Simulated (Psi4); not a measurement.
# Single-point calculation of CHClGeNO (part 1 of 2)

- system: CHClGeNO, multiplicity 2
- method: HF/def2-SVP, UHF (Psi4 1.11)

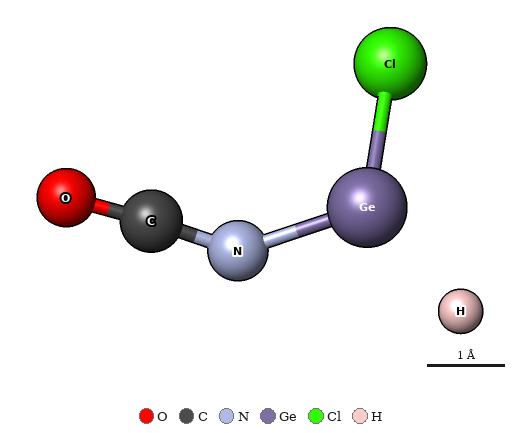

Figure 1. The structure as given in the input (ball-and-stick view, seen on its broad side). Sticks mark near contacts. Bond lengths as drawn: Cl–Ge 2.16 Å, C–N 1.21 Å, C–O 1.16 Å and Ge–N 1.83 Å.

**Input (calc.dat)**
```
memory 1600 mb

molecule molecule1 {
  0 2
  O      0.265409    -1.592081    -2.641563
  C     -0.001591    -0.994981    -1.681163
  N     -0.333891    -0.429281    -0.669463
  Ge     0.088009     1.092319     0.254637
  Cl     2.188209     1.001219     0.736337
  H     -0.957700     0.983900     1.972700
  units angstrom
  symmetry c1
}

set basis def2-SVP
set reference uhf

set reference uhf
set stability_analysis follow
set max_attempts 5
energy("scf")
set stability_analysis none
set guess read
set guess_mix false

energy("scf")
```

Machine: 1 thread of Intel Xeon @ 2.50GHz (Skylake/Cascade Lake), 160 GiB of memory available, shared host.

Run as:
```bash
psi4 -n 1 calc.dat calc.out
```

**Output**
```
Psi4 1.11 release

   => Loading Basis Set <=

    Name: DEF2-SVP
    Role: ORBITAL
    Keyword: BASIS

         ---------------------------------------------------------
                                   SCF
                              UHF Reference
                        1 Threads,   1525 MiB Core
         ---------------------------------------------------------

  ==> Geometry <==

    Molecular point group: c1
    Full point group: C1

    Geometry (in Angstrom), charge = 0, multiplicity = 2:

       Center              X                  Y                   Z               Mass
    ------------   -----------------  -----------------  -----------------  -----------------
         O           -0.271868997660    -2.074861558573    -2.475396458254    15.994914619570
         C           -0.538868997660    -1.477761558573    -1.514996458254    12.000000000000
         N           -0.871168997660    -0.912061558573    -0.503296458254    14.003074004430
         GE          -0.449268997660     0.609538441427     0.420803541746    73.921177761000
         CL           1.650931002340     0.518438441427     0.902503541746    34.968852682000
         H           -1.494977997660     0.501119441427     2.138866541746     1.007825032230

  Running in c1 symmetry.

  Rotational constants: A =      0.15315  B =      0.04926  C =      0.03818 [cm^-1]
  Rotational constants: A =   4591.21764  B =   1476.78298  C =   1144.72005 [MHz]
  Nuclear repulsion =  383.890766694991783

  Charge       = 0
  Multiplicity = 2
  Electrons    = 71
  Nalpha       = 36
  Nbeta        = 35

  ==> Algorithm <==

  SCF Algorithm Type is DF.
  DIIS enabled.
  MOM disabled.
  Fractional occupation disabled.
  Guess Type is SAD.
  Energy threshold   = 1.00e-06
  Density threshold  = 1.00e-06
  Integral threshold = 1.00e-12

  ==> Primary Basis <==

  Basis Set: DEF2-SVP
    Blend: DEF2-SVP
    Number of shells: 41
    Number of basis functions: 97
    Number of Cartesian functions: 104
    Spherical Harmonics?: true
    Max angular momentum: 2

   => Loading Basis Set <=

    Name: (DEF2-SVP AUX)
    Role: JKFIT
    Keyword: DF_BASIS_SCF

  ==> Integral Setup <==

  DFHelper Memory: AOs need 0.047 GiB; user supplied 1.118 GiB.
  SCF_SUBTYPE=INCORE selected. In-core MEM_DF algorithm will be used.
  Using in-core AOs.

  ==> MemDFJK: Density-Fitted J/K Matrices <==

    J tasked:                   Yes
    K tasked:                   Yes
    wK tasked:                   No
    Memory [MiB]:              1144
    Algorithm:                 Core
    Schwarz Cutoff:           1E-12
    Mask sparsity (%):       7.3972
    Fitting Condition:        1E-10

   => Auxiliary Basis Set <=

  Basis Set: (DEF2-SVP AUX)
    Blend: DEF2-UNIVERSAL-JKFIT
    Number of shells: 179
    Number of basis functions: 641
    Number of Cartesian functions: 821
    Spherical Harmonics?: true
    Max angular momentum: 5

  Minimum eigenvalue in the overlap matrix is 3.0892006402E-03.
  Reciprocal condition number of the overlap matrix is 7.4566659169E-04.
    Using symmetric orthogonalization.

  ==> Pre-Iterations <==

  SCF Guess: Superposition of Atomic Densities via on-the-fly atomic UHF (no occupation information).

   -------------------------
    Irrep   Nso     Nmo
   -------------------------
     A         97      97
   -------------------------
    Total      97      97
   -------------------------

  ==> Iterations <==

                           Total Energy        Delta E     RMS |[F,P]|

   @DF-UHF iter SAD: -2697.17653847404699   -2.69718e+03   0.00000e+00
   @DF-UHF iter   1: -2700.96994090294402   -3.79340e+00   2.15871e-02 ADIIS/DIIS
   @DF-UHF iter   2: -2701.59415038940142   -6.24209e-01   1.71757e-02 ADIIS/DIIS
   @DF-UHF iter   3: -2702.09057748564192   -4.96427e-01   9.63692e-04 ADIIS/DIIS
   @DF-UHF iter   4: -2702.09686173461660   -6.28425e-03   2.77582e-04 ADIIS/DIIS
   @DF-UHF iter   5: -2702.09843307498431   -1.57134e-03   1.70418e-04 ADIIS/DIIS
   @DF-UHF iter   6: -2702.09912945945553   -6.96384e-04   1.18437e-04 ADIIS/DIIS
   @DF-UHF iter   7: -2702.09962560792337   -4.96148e-04   8.18050e-05 DIIS
   @DF-UHF iter   8: -2702.09992473393231   -2.99126e-04   5.70096e-05 DIIS
   @DF-UHF iter   9: -2702.10015337939649   -2.28645e-04   3.08129e-05 DIIS
   @DF-UHF iter  10: -2702.10021544331448   -6.20639e-05   1.39023e-05 DIIS
   @DF-UHF iter  11: -2702.10022362357495   -8.18026e-06   4.15980e-06 DIIS
   @DF-UHF iter  12: -2702.10022426879004   -6.45215e-07   1.56010e-06 DIIS
   @DF-UHF iter  13: -2702.10022433452104   -6.57310e-08   6.79219e-07 DIIS
  Energy and wave function converged.

    Wavefunction stable under totally symmetric rotations.
    Lowest totally symmetric eigenvalue: 0.089499
    Lowest UHF->UHF stability eigenvalues:
       A 0.089499

    Stability analysis over.

  ==> Post-Iterations <==

   @Spin Contamination Metric:   8.895594070E-02
   @S^2 Expected:                7.500000000E-01
   @S^2 Observed:                8.389559407E-01
   @S   Expected:                5.000000000E-01
   @S   Observed:                5.000000000E-01

    Orbital Energies [Eh]
    ---------------------

    Alpha Occupied:

       1A   -405.283418     2A   -104.799264     3A    -52.208010
       4A    -46.309533     5A    -46.308065     6A    -46.307444
       7A    -20.621510     8A    -15.597459     9A    -11.427559
      10A    -10.562716    11A     -8.038407    12A     -8.034550
      13A     -8.033990    14A     -7.267699    15A     -5.246506
      16A     -5.243032    17A     -5.239532    18A     -1.719325
      19A     -1.718307    20A     -1.715236    21A     -1.714242
      22A     -1.712657    23A     -1.467426    24A     -1.253704
      25A     -1.098745    26A     -0.810883    27A     -0.735057
      28A     -0.667874    29A     -0.662951    30A     -0.610936
      31A     -0.525061    32A     -0.504344    33A     -0.483330
      34A     -0.468978    35A     -0.455140    36A     -0.373355

    Alpha Virtual:

      37A      0.082006    38A      0.116651    39A      0.140926
      40A      0.177775    41A      0.234366    42A      0.278231
      43A      0.314167    44A      0.434368    45A      0.458629
      46A      0.480534    47A      0.506842    48A      0.516248
      49A      0.561209    50A      0.588178    51A      0.592243
      52A      0.667672    53A      0.680128    54A      0.732538
      55A      0.808767    56A      0.850222    57A      0.884110
      58A      1.017274    59A      1.037684    60A      1.041661
      61A      1.050949    62A      1.067626    63A      1.106548
      64A      1.153368    65A      1.173004    66A      1.218447
      67A      1.229540    68A      1.240977    69A      1.280034
      70A      1.362636    71A      1.386553    72A      1.481082
      73A      1.549592    74A      1.691962    75A      1.707987
      76A      1.800971    77A      1.803416    78A      1.840995
      79A      1.850084    80A      1.935298    81A      1.985900
      82A      2.528865    83A      2.548186    84A      2.700340
      85A      2.762283    86A      2.776307    87A      2.806241
      88A      2.863387    89A      2.903651    90A      2.991175
      91A      2.998043    92A      3.058793    93A      3.144553
      94A      3.698741    95A      3.790013    96A      3.834103
      97A      4.209643

    Beta Occupied:

       1A   -405.281878     2A   -104.798357     3A    -52.206743
       4A    -46.308207     5A    -46.307691     6A    -46.306801
       7A    -20.620057     8A    -15.596702     9A    -11.427492
      10A    -10.561758    11A     -8.036007    12A     -8.033856
      13A     -8.032490    14A     -7.263730    15A     -5.242628
      16A     -5.241992    17A     -5.236937    18A     -1.718211
      19A     -1.716896    20A     -1.713998    21A     -1.711650
      22A     -1.711407    23A     -1.464804    24A     -1.248812
      25A     -1.091244    26A     -0.800015    27A     -0.731585
      28A     -0.663430    29A     -0.657893    30A     -0.588346
      31A     -0.502255    32A     -0.485117    33A     -0.464113
      34A     -0.454752    35A     -0.421821

    Beta Virtual:

      36A     -0.015430    37A      0.116913    38A      0.143808
      39A      0.152579    40A      0.186129    41A      0.239052
      42A      0.290042    43A      0.324292    44A      0.437728
      45A      0.479546    46A      0.495527    47A      0.512198
      48A      0.544987    49A      0.573203    50A      0.609676
      51A      0.624891    52A      0.676713    53A      0.689598
      54A      0.771041    55A      0.817095    56A      0.853098
      57A      0.905093    58A      1.022538    59A      1.038768
      60A      1.043224    61A      1.052701    62A      1.075489
      63A      1.112321    64A      1.158346    65A      1.177659
      66A      1.222489    67A      1.233225    68A      1.244756
      69A      1.284606    70A      1.365099    71A      1.390199
      72A      1.484405    73A      1.558099    74A      1.750599
      75A      1.764253    76A      1.803628    77A      1.805590
      78A      1.843799    79A      1.853508    80A      1.947048
      81A      2.022711    82A      2.531393    83A      2.551673
      84A      2.708661    85A      2.768320    86A      2.785314
      87A      2.813575    88A      2.864806    89A      2.907283
      90A      2.994526    91A      3.001518    92A      3.060507
      93A      3.147351    94A      3.699370    95A      3.791312
      96A      3.835926    97A      4.210435

    Final Occupation by Irrep:
              A
    DOCC [    35 ]
    SOCC [     1 ]
    NA   [    36 ]
    NB   [    35 ]

  @DF-UHF Final Energy: -2702.10022433452104

   => Energetics <=

    Nuclear Repulsion Energy =            383.8907666949917825
    One-Electron Energy =               -4522.1060472125518572
    Two-Electron Energy =                1436.1150561830393144
    Total Energy =                      -2702.1002243345210445

  UHF NO Occupations:
  HONO-2 :   34  A 1.9989761
  HONO-1 :   35  A 1.9563425
  HONO-0 :   36  A 1.0000000
  LUNO+0 :   37  A 0.0436575
  LUNO+1 :   38  A 0.0010239
  LUNO+2 :   39  A 0.0004468
  LUNO+3 :   40  A 0.0001438

Computation Completed

Properties will be evaluated at   0.000000,   0.000000,   0.000000 [a0]

Properties computed using the SCF density matrix

 Multipole Moments:

 ------------------------------------------------------------------------------------
     Multipole            Electronic (a.u.)      Nuclear  (a.u.)        Total (a.u.)
 ------------------------------------------------------------------------------------
```

Run time: the Psi4 run behind this (6 atoms in its input, one SCF iteration) took 8.1 s of wall time on one thread of Intel Xeon Platinum 8259CL (Skylake/Cascade Lake). The machine was shared with other jobs.
